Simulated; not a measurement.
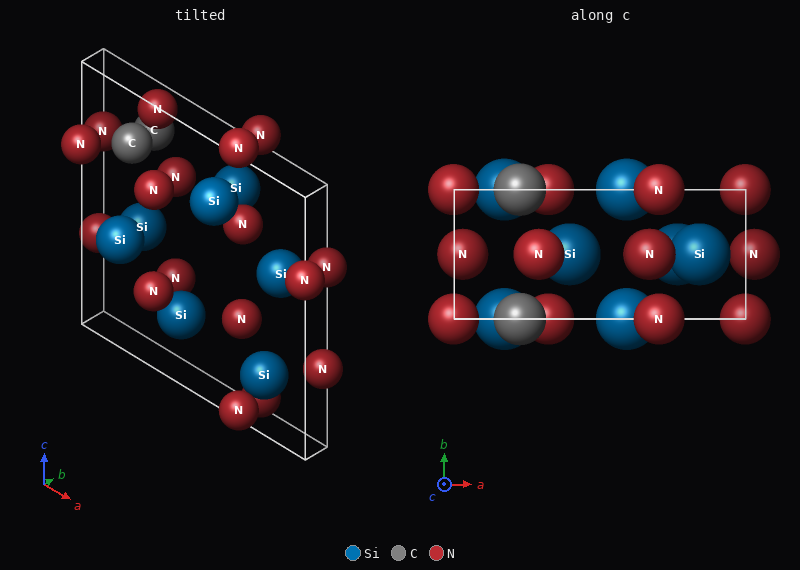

The figure gives a spheres-only picture of the atoms, viewed slightly off an axis and along the c axis. The conventional unit cell is outlined; an atom on or near a face, edge or corner is repeated at each equivalent position.

Si5CN8, space group Pm (No. 6), a = 7.395 Å, b = 2.851 Å, c = 7.424 Å, α = 90.00°, β = 119.68°, γ = 90.00°. Provenance: a structure type filled with these elements by a generator (whether the compound takes this form wasn't checked). Earlier steps of the study, as a rule a relaxation of our own, may have changed the cell and positions, so they can lie some per cent off the listed ones. A calculation with the program used it as input.

This one geometry was computed with an electronic-structure code (DFT, plane waves, PAW) at four levels of theory: PBE0, r2SCAN, PBE and HSE06. It was relaxed beforehand with r2SCAN.

Q: Which level gives the highest pressure at this volume, and what does that say about its equilibrium volume?

A: Highest: PBE (5.6 GPa), which points to the largest equilibrium volume. Lowest, with the smallest volume: PBE0 (-1.6 GPa) and HSE06 (-1.4 GPa). Levels within 0.5 GPa of each other can't be told apart.

Q: How does the band gap change with the level of theory?

A: PBE: a gap of 1.99 eV, indirect; r2SCAN: a gap of 2.33 eV, indirect; HSE06: a gap of 3.44 eV, indirect; PBE0: a gap of 4.20 eV, indirect.

Q: Collect the results in a table.

A:
| level | cutoff (eV) | k-mesh of the run's cell | gap (eV) | pressure (GPa) |
| --- | --- | --- | --- | --- |
| PBE0 | 420 | 2×6×2 | 4.20 | -1.6 |
| r2SCAN | 500 | 4×10×4 | 2.33 | 0.0 |
| PBE | 420 | 4×10×4 | 1.99 | 5.6 |
| HSE06 | 420 | 2×6×2 | 3.44 | -1.4 |

Gaps are taken on the k-mesh, the band path or extra points of each run.

Wall-clock times with 14 atoms in the input: PBE band structure, 4.1 s; r2SCAN single point, 6.2 s; PBE0 single point, 35 s; HSE06 single point, 36 s. They ran on one NVIDIA H100 GPU, with 2 threads of AMD EPYC 7R13 (Zen 3). Each time covers all that its run computed. The hosts were shared, and the program was a development build.
